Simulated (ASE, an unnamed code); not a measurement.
**Rutile SnO2, size series (48 atoms): support functions against a reference**

Aim: test how closely localised support functions follow the reference on rutile SnO2, size series (48 atoms), and at what cost. A setting counts as converged where the r.m.s. difference of forces stays under 1 % of the r.m.s. force.

Program: the unnamed code. Level of theory: Kohn-Sham DFT, PBE, PAW (set soft_2), plane waves. Results are calculated unless marked as measured.

### Step 1. The structure

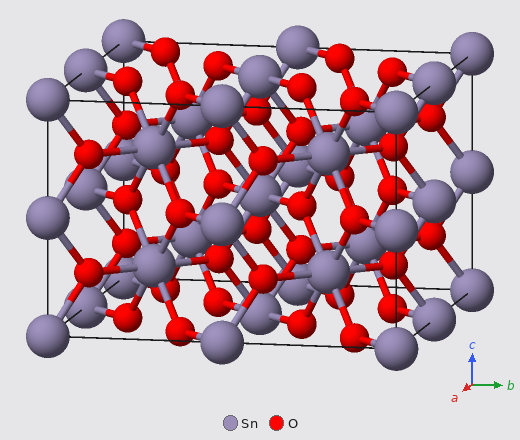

The cell as given, slightly off an axis (tin purple, oxygen red). Some periodic images of atoms are drawn too.

The cell holds 48 atoms: 16 Sn and 32 O. Its edges and angles: a = 9.474 Å, b = 9.474 Å, c = 6.372 Å, α = 90.0°, β = 90.0°, γ = 90.0°. It derives from SnO2 (rutile), repeated 2×2×2. Rutile SnO2 (cell 4.737, 4.737, 3.186, 90, 90, 90), 2 x 2 x 2 conventional cells; ideal positions.

### Step 2. Plane-wave single point

This run is the reference for what follows, at a cutoff of 420 eV.

Contents of input.yaml:

```yaml
crystal:
  lattice:
    - [9.474, 0.0, 0.0]
    - [0.0, 9.474, 0.0]
    - [0.0, 0.0, 6.372]
  atoms:
    - { symbol: Sn, position: [0.0, 0.0, 0.0] }
    - { symbol: Sn, position: [0.25, 0.25, 0.25] }
    - { symbol: O, position: [0.1535, 0.1535, 0.0] }
    - { symbol: O, position: [0.3465, 0.3465, 0.0] }
    - { symbol: O, position: [0.0965, 0.4035, 0.25] }
    - { symbol: O, position: [0.4035, 0.0965, 0.25] }
    - { symbol: Sn, position: [0.0, 0.0, 0.5] }
    - { symbol: Sn, position: [0.25, 0.25, 0.75] }
    - { symbol: O, position: [0.1535, 0.1535, 0.5] }
    - { symbol: O, position: [0.3465, 0.3465, 0.5] }
    - { symbol: O, position: [0.0965, 0.4035, 0.75] }
    - { symbol: O, position: [0.4035, 0.0965, 0.75] }
    - { symbol: Sn, position: [0.0, 0.5, 0.0] }
    - { symbol: Sn, position: [0.25, 0.75, 0.25] }
    - { symbol: O, position: [0.1535, 0.6535, 0.0] }
    - { symbol: O, position: [0.3465, 0.8465, 0.0] }
    - { symbol: O, position: [0.0965, 0.9035, 0.25] }
    - { symbol: O, position: [0.4035, 0.5965, 0.25] }
    - { symbol: Sn, position: [0.0, 0.5, 0.5] }
    - { symbol: Sn, position: [0.25, 0.75, 0.75] }
    - { symbol: O, position: [0.1535, 0.6535, 0.5] }
    - { symbol: O, position: [0.3465, 0.8465, 0.5] }
    - { symbol: O, position: [0.0965, 0.9035, 0.75] }
    - { symbol: O, position: [0.4035, 0.5965, 0.75] }
    - { symbol: Sn, position: [0.5, 0.0, 0.0] }
    - { symbol: Sn, position: [0.75, 0.25, 0.25] }
    - { symbol: O, position: [0.6535, 0.1535, 0.0] }
    - { symbol: O, position: [0.8465, 0.3465, 0.0] }
    - { symbol: O, position: [0.5965, 0.4035, 0.25] }
    - { symbol: O, position: [0.9035, 0.0965, 0.25] }
    - { symbol: Sn, position: [0.5, 0.0, 0.5] }
    - { symbol: Sn, position: [0.75, 0.25, 0.75] }
    - { symbol: O, position: [0.6535, 0.1535, 0.5] }
    - { symbol: O, position: [0.8465, 0.3465, 0.5] }
    - { symbol: O, position: [0.5965, 0.4035, 0.75] }
    - { symbol: O, position: [0.9035, 0.0965, 0.75] }
    - { symbol: Sn, position: [0.5, 0.5, 0.0] }
    - { symbol: Sn, position: [0.75, 0.75, 0.25] }
    - { symbol: O, position: [0.6535, 0.6535, 0.0] }
    - { symbol: O, position: [0.8465, 0.8465, 0.0] }
    - { symbol: O, position: [0.5965, 0.9035, 0.25] }
    - { symbol: O, position: [0.9035, 0.5965, 0.25] }
    - { symbol: Sn, position: [0.5, 0.5, 0.5] }
    - { symbol: Sn, position: [0.75, 0.75, 0.75] }
    - { symbol: O, position: [0.6535, 0.6535, 0.5] }
    - { symbol: O, position: [0.8465, 0.8465, 0.5] }
    - { symbol: O, position: [0.5965, 0.9035, 0.75] }
    - { symbol: O, position: [0.9035, 0.5965, 0.75] }
kpoints:
  mp_grid: { grid: [1, 1, 2] }
hamiltonian:
  xc: pbe
scf:
  occupations: { method: fixed }
output:
  forces: true
  stress: true
  populations: true
  dos:
    method: { smearing: { sigma: 0.08 } }
    de: 0.1
    projected: { site_lists: { O: [O], Sn: [Sn] } }
  eigenvalues: true
  write_density: true
  write_potential: true
  volumetric_format: npy
```

Run with:

```bash
$ dft run input.yaml --threads 8 --pin off --max-ram 15872MiB --backend cpu --events-out ev --progress --plain --runs-dir out
```

Numbers of over 12 decimals in the logs are rounded to 6 here.

The log of the run:

```text
Engine: dft, aarch64-unknown-linux-gnu
Pseudopotentials: kind: paw
Pseudopotential: Sn, paw, valence charge 14, recommended cutoff 420 eV (normal), Sn.paw
Pseudopotential: O, paw, valence charge 6, recommended cutoff 420 eV (normal), O.paw
[... 5 lines on functional and potentials left out ...]
Crystal: 48 atoms, lattice volume = 571.930 Å³
Basis set: ecut = 420 eV, 11173 PW (Γ), exchange–correlation on 128×128×90 points (8 copies of the dense FFT grid, shifted against one another)
Bands: 256, of which v1, the nominal top of the filled ones, is band 208 counted from 1 (207 counted from 0)
Symmetry: 128 space group operations
Space group: P42/mnm (ITA 136), of the structure as read, at distance tolerance 8.3e-5 Å
k-points: 2
[... 5 lines on functional and potentials left out ...]
Initial density: superposition of atomic densities (neutral atoms: chi_scale 0, normalization atom), corrected by the library's trained network
Initial wavefunctions: pseudopotential atomic-orbital guess
Functional: x = pbe(κ = 0.804, μ = 0.219515), c = pbe(β = 0.066725)
SCF iter   1: F=—  HF=-114542.391809 eV  |F-HF|=—  |Δ(HF+E_count)|=         —  Δρ=1.14e-3  dr2=2.05e-3  ethr=1.77e-3  ⟨swp⟩=4.0  Hψ=1844  notcnv=0  defer=87
preconditioner: auto → Resta (q_TF=auto, 2.587 Å⁻¹)  ε∞=3.6  [insulator: Δε(μ)=1.287 eV  Ē_g=19.754 eV  n_scr=176 (ndim 8)  ℏωp=31.7 eV  f_vac=0.027  ε∞_Penn≈3.6]
SCF iter   2: F=—  HF=-114542.404046 eV  |F-HF|=—  |Δ(HF+E_count)|=   1.22e-2  Δρ=6.28e-4  dr2=9.02e-4  ethr=4.93e-7  ⟨swp⟩=3.0  Hψ=1132  notcnv=0  defer=89
SCF iter   3: F=—  HF=-114542.406662 eV  |F-HF|=—  |Δ(HF+E_count)|=   2.62e-3  Δρ=4.20e-4  dr2=7.79e-4  ethr=2.17e-7  ⟨swp⟩=2.0  Hψ=854  notcnv=0  defer=89
SCF iter   4: F=—  HF=-114542.406422 eV  |F-HF|=—  |Δ(HF+E_count)|=   2.40e-4  Δρ=1.26e-4  dr2=7.48e-5  ethr=1.87e-7  ⟨swp⟩=2.0  Hψ=622  notcnv=0  defer=85
SCF iter   5: F=—  HF=-114542.406358 eV  |F-HF|=—  |Δ(HF+E_count)|=   6.36e-5  Δρ=1.95e-5  dr2=1.38e-6  ethr=1.80e-8  ⟨swp⟩=3.0  Hψ=909  notcnv=0  defer=81
SCF iter   6: F=—  HF=-114542.406360 eV  |F-HF|=—  |Δ(HF+E_count)|=   1.79e-6  Δρ=9.26e-6  dr2=4.35e-7  ethr=3.31e-10  ⟨swp⟩=2.0  Hψ=644  notcnv=0  defer=81
SCF iter   7: F=-114542.406360 eV  HF=-114542.406360 eV  |F-HF|=4.40e-8  |Δ(HF+E_count)|=   7.16e-8  Δρ=2.98e-6  dr2=5.00e-8  ethr=2.40e-11  ⟨swp⟩=16.5  Hψ=3988  notcnv=0
SCF 1 converged in 7 iterations: F = -114542.406360 eV  dr2 = 5.00e-8
  greatest PAW one-centre occupation: 0.996 electrons in one spin orbital (limit 2), on the Sn atom at site 42 (counted from 0), in its partial waves of l = 2
SCF converged after 7 iterations
Free energy (F): -114542.406360 eV
Harris-Foulkes:  -114542.406360 eV  (|F-HF|=4.40e-8)
Internal energy: -114542.406360 eV  (E = F + TS)
E sigma→0 (E₀):  -114542.406360 eV
Fermi energy:    9.545743 eV
--- Per-component energies (eV) ---
  E_band       = -911.162419
  E_kinetic    = 8683.351370
  E_local      = -22877.011540  (includes V_loc(G=0)·N_el)
  E_nonlocal   = 1079.925200
  E_hartree    = 11926.479724
  E_xc         = -8438.883428
  E_vxc        = -4511.689966  (∫ρ·V_xc dr)
  E_paw        = -71445.633135  (= ΣΔE_a)
  E_vpaw       = -7138.782210  (= ΣTr[D̂ρ^β])
  E_aug_tail   = 0.080197  (compensation charges beyond the density's cutoff)
  E_ewald      = -33470.714747
  E_smearing   = -0.000000  (= −TS)
  E_closure    = -0.000000  (closes the sum)
  Σ components = -114542.406360   (vs F -114542.406360, Δ=0.00e0)
--- Forces (eV/Å), atoms counted from 1 ---
  atom   1  Sn     0.00000000    -0.00000000     0.00000000
  atom   2  Sn     0.00000000     0.00000000     0.00000000
  atom   3  O     -0.16867179    -0.16867179    -0.00000000
  atom   4  O      0.16867179     0.16867179    -0.00000000
  atom   5  O      0.16867179    -0.16867179     0.00000000
  atom   6  O     -0.16867179     0.16867179     0.00000000
  atom   7  Sn     0.00000000    -0.00000000     0.00000000
  atom   8  Sn    -0.00000000    -0.00000000    -0.00000000
  atom   9  O     -0.16867179    -0.16867179     0.00000000
  atom  10  O      0.16867179     0.16867179    -0.00000000
  atom  11  O      0.16867179    -0.16867179     0.00000000
  atom  12  O     -0.16867179     0.16867179     0.00000000
  atom  13  Sn     0.00000000    -0.00000000     0.00000000
  atom  14  Sn     0.00000000     0.00000000     0.00000000
[...]
atom  47  O      0.16867179    -0.16867179    -0.00000000
  atom  48  O     -0.16867179     0.16867179     0.00000000
  max |Σ_I F_I| component: 1.64e-15 eV/Å
--- Stress (GPa, compression-positive) ---
       10.085680       0.000000       0.000000
        0.000000      10.085680       0.000000
       -0.000000       0.000000      12.694920
  P = ⅓ Tr σ = 10.9554 GPa (109.554 kbar)
--- Band table (eV) ---
  k-point 0: bands = ["-11.5845", "-11.5111", "-11.5111", "-11.5111", [... 240 levels ...], "20.5243", "20.5243", "20.5350", "20.5350", "20.5350", "20.5350", "20.5670", "20.5670", "20.6086", "20.6086", "20.6171", "20.6171"]
  k-point 1: bands = ["-11.3081", "-11.3081", "-11.2477", "-11.2477", [... 240 levels ...], "19.1175", "19.1175", "19.1175", "19.1175", "19.1175", "19.1175", "20.1145", "20.1145", "20.1145", "20.1145", "20.5705", "20.5705"]
--- Löwdin populations: 48 sites ---
  site symbol       q [e]
     0     Sn     12.2427
     1     Sn     12.2427
     2      O      6.8123
[...]
47      O      6.8123
  spilling = 0.005106 (of n_electrons = 416.000000)
```

Wall time 6.9 s (8 threads of Arm Neoverse V1, shared host); peak memory 1.6 GiB.

In the SCF lines HF is the Harris–Foulkes energy and dr2 the Hartree energy of the density residual, in eV; the loop may stop once dr2 is under the threshold and the program's other checks hold. Hψ counts applications of the Hamiltonian.

Numbers from this run:

```
free energy                                      : -114542.4064 eV
free energy per atom                             : -2386.3001 eV/atom
SCF cycles                                       : 7
pressure                                         : 10.96 GPa
r.m.s. force component                           : 0.1124 eV/Å
longest force                                    : 0.2385 eV/Å
Fermi energy                                     : 9.546 eV
gap (highest filled to lowest empty level) : 1.279 eV
spilling of the projection                       : 0.005106
```

Length of the force by element:

```tsv
element	coordination	atoms	mean length of the force (eV/Å)	spread	least	most
O	all	32	0.238	0	0.238	0.238
Sn	all	16	0	0	0	0
```

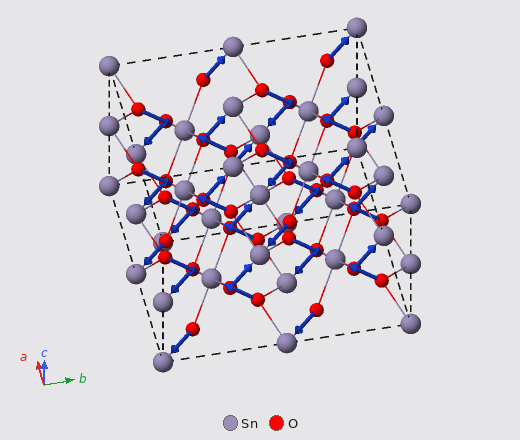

Forces as arrows; the longest in the cell is 0.239 eV/Å. Some periodic images of atoms are drawn too.

Löwdin charges by element (they lack the spilled electrons, 0.044 e an atom on average):

```tsv
element	coordination	atoms	mean charge (e)	spread	least	most
O	all	32	-0.812	0	-0.812	-0.812
Sn	all	16	1.76	0	1.76	1.76
```

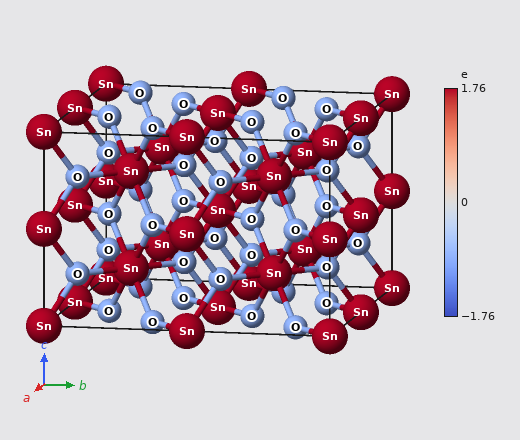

Atoms coloured by Löwdin charge. Some periodic images of atoms are drawn too.

Density of states as counts of states in windows of 1 eV (from the Fermi level), total and the larger projections:

```tsv
from (eV)	to (eV)	total	O p	Sn s	Sn p
-10	-9	0.0	0.0	0.0	0.0
-9	-8	4.2	2.4	1.5	0.1
-8	-7	3.5	2.0	1.3	0.1
-7	-6	19.4	11.6	5.6	0.8
-6	-5	14.8	10.8	0.7	2.8
-5	-4	13.6	10.3	0.5	2.4
-4	-3	32.6	26.3	0.1	4.8
-3	-2	24.0	20.5	0.4	1.8
-2	-1	42.2	40.2	0.1	0.6
-1	0	37.4	36.7	0.0	0.2
0	1	0.4	0.4	0.0	0.0
1	2	1.0	0.0	0.6	0.0
2	3	0.0	0.0	0.0	0.0
3	4	2.0	0.7	0.9	0.1
4	5	7.9	2.3	3.5	0.8
```

The curve was stored every 0.10 eV, coarse against its broadening of 0.08 eV, so these counts are rough.

With fixed occupations the program's Fermi level is the highest filled level; weight inside the gap is the broadening of levels at its edges.

Between -22 and -10 eV lie 224 more states.

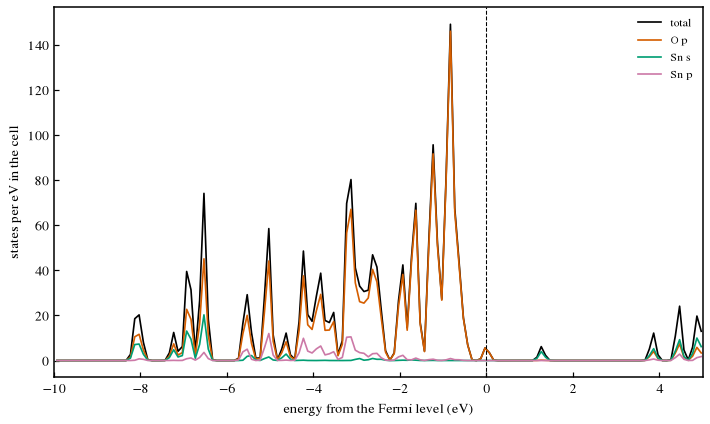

Total and projected density of states, with the broadening of the input.

The levels nearest the highest filled one (over half full), pooled over k-points and spins:

```tsv
level less the highest filled one (eV)	occupation
-0.634	2
-0.634	2
-0.634	2
-0.501	2
-0.501	2
0	2
1.28	0
3.86	0
3.86	0
4.45	0
4.45	0
4.45	0
```

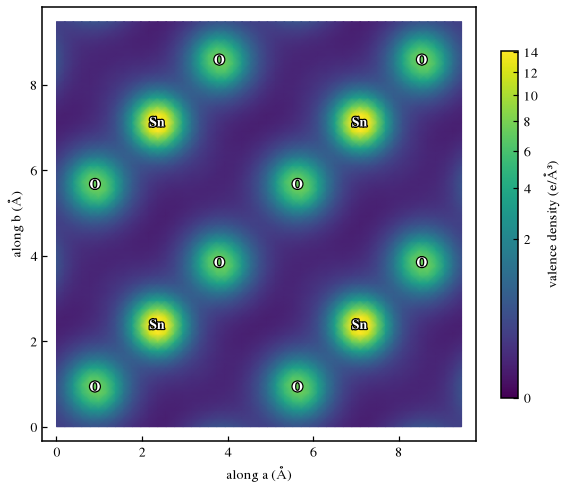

Valence density in the ab plane at fractional z = 0.000, with atoms of Sn and O within 0.2 Å of it. It is the smooth field of the valence electrons, not physical close to the nuclei. The map starts off the cell's origin, so that atoms lie inside it. The colour scale is stretched toward low values.

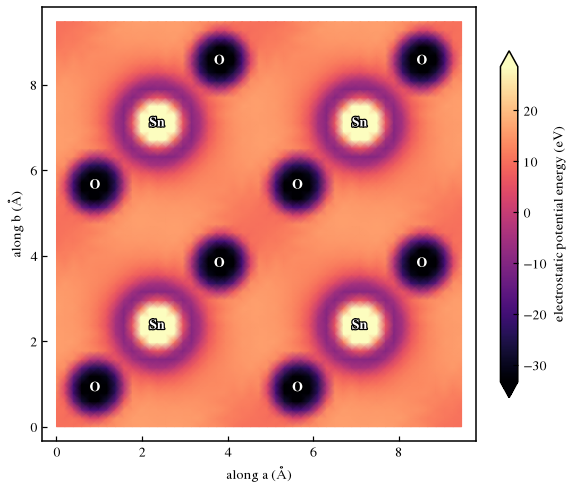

Electrostatic potential energy in the ab plane at fractional z = 0.000, with atoms of Sn and O within 0.2 Å of it. With pseudopotentials it is smooth inside the atoms' cores, unlike the true potential. The map starts off the cell's origin, so that atoms lie inside it.

Mean Löwdin charges: O -0.81, Sn +1.76 e (they miss 0.51 % of the electrons, so they add up to more than the cell's charge). The largest share in the top eV of filled states is O p (99 % of the projected weight), and in the lowest eV of empty states Sn s (65 % of the projected weight).

### Step 3. Structure statistics

These statistics describe the geometry on which the runs were made.

Density 7.00 g/cm³, 11.92 Å³ an atom.

g(r), total and by pair (bins of 0.2 Å):

```tsv
r (Å)	total	O-O	O-Sn	Sn-Sn
2.00	4.41	0.00	9.90	0.00
2.20	0.00	0.00	0.00	0.00
2.40	0.00	0.00	0.00	0.00
2.60	0.48	1.07	0.00	0.00
2.80	0.00	0.00	0.00	0.00
3.00	2.96	6.65	0.00	0.00
3.20	0.94	1.41	0.00	2.82
3.40	0.54	1.21	0.00	0.00
3.60	0.99	0.00	2.23	0.00
3.80	1.80	0.00	2.00	8.20
4.00	0.00	0.00	0.00	0.00
4.20	1.97	1.25	3.19	0.00
4.40	0.00	0.00	0.00	0.00
4.60	0.88	1.30	0.67	0.00
4.80	1.94	1.27	2.44	2.55
5.00	1.49	2.21	1.15	0.00
5.20	0.23	0.52	0.00	0.00
5.40	0.88	1.97	0.00	0.00
5.60	0.80	0.00	1.80	0.00
5.80	1.53	1.74	0.00	6.83
6.00	1.43	1.59	1.62	0.00
6.20	0.67	0.00	1.49	0.00
6.40	0.55	0.35	0.70	0.70
6.60	0.71	0.64	0.64	1.27
6.80	0.82	1.84	0.00	0.00
7.00	0.77	0.00	1.73	0.00
7.20	1.10	0.82	1.67	0.00
7.40	2.08	2.09	2.08	2.06
```

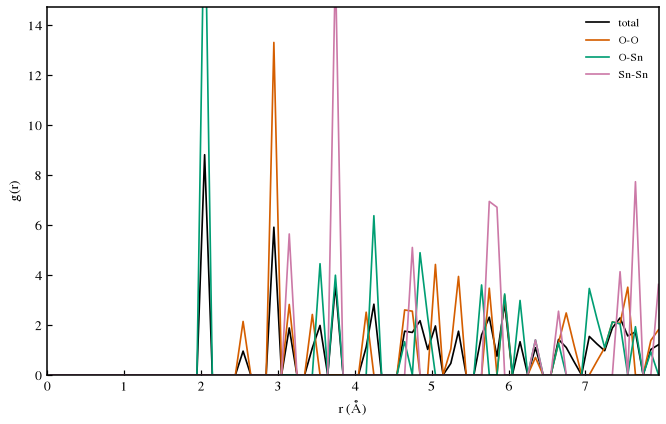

Pair distribution functions, with peaks cut at 14.

Bonds by pair of elements; cutoffs follow the first minimum of g(r), held within bounds set by covalent radii, and pairs that aren't listed don't count as bonded:

```tsv
pair A-B	cutoff (Å)	bonds	mean length (Å)	spread (Å)	shortest (Å)	B about A	A about B
O-Sn	2.48	96	2.05	0.002	2.05	3	6
```

How many atoms have how many bonded neighbours:

```tsv
element	mean	3	6
O	3	32	0
Sn	6	0	16
```

Bond angles, per cent of each kind in bins of 5°:

```tsv
angle (°)	O-Sn-O	Sn-O-Sn
75–80	13.3	0.0
80–85	0.0	0.0
85–90	10.0	0.0
90–95	43.3	0.0
95–100	0.0	0.0
100–105	13.3	33.3
105–110	0.0	0.0
110–115	0.0	0.0
115–120	0.0	0.0
120–125	0.0	0.0
125–130	0.0	66.7
130–135	0.0	0.0
135–140	0.0	0.0
140–145	0.0	0.0
145–150	0.0	0.0
150–155	0.0	0.0
155–160	0.0	0.0
160–165	0.0	0.0
165–170	0.0	0.0
170–175	0.0	0.0
175–180	20.0	0.0
```

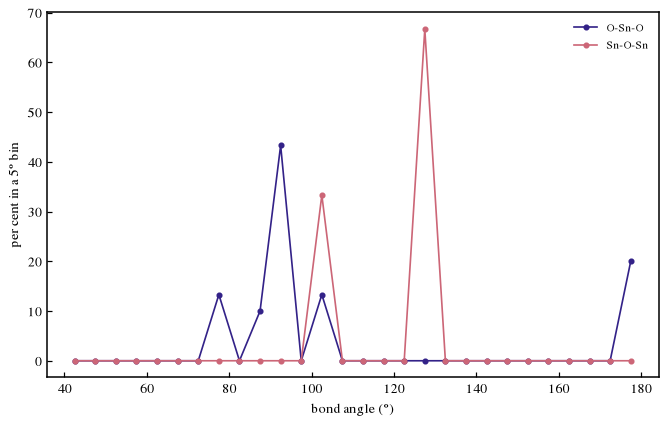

Distributions of the most common bond angles.

Bond angles (no mean is given where the spread exceeds 20°):

```tsv
angle	count	mean (°)	spread (°)
O-Sn-O	240	-	-
Sn-O-Sn	96	120	12.8
```

Rings of the network by King's shortest-path rule, up to 12 atoms, one path for each pair of neighbours; H, halogens, alkali and alkaline-earth atoms are left out, and the last column divides by all other atoms, bonded or not:

```tsv
ring size (atoms)	rings	per network atom
4	16	0.333
6	64	1.33
8	43	0.896
```

With the cutoffs above, all O atoms have 3 and all Sn atoms have 6 bonded neighbours. Rings of 6 atoms are the most common (52 % of those counted); sizes run from 4 to 8.

(Part 1 of 2 ends here.)

[Logs are printed without paths, hosts, clocks, repeated set-up lines and the standing remarks that a program may print on its own settings, such as how far it seeks lower states.]

[Hosts, paths, dates, database ids (printed as entryN), source tags and the programs' standing remarks are cut or masked in the printed files.]
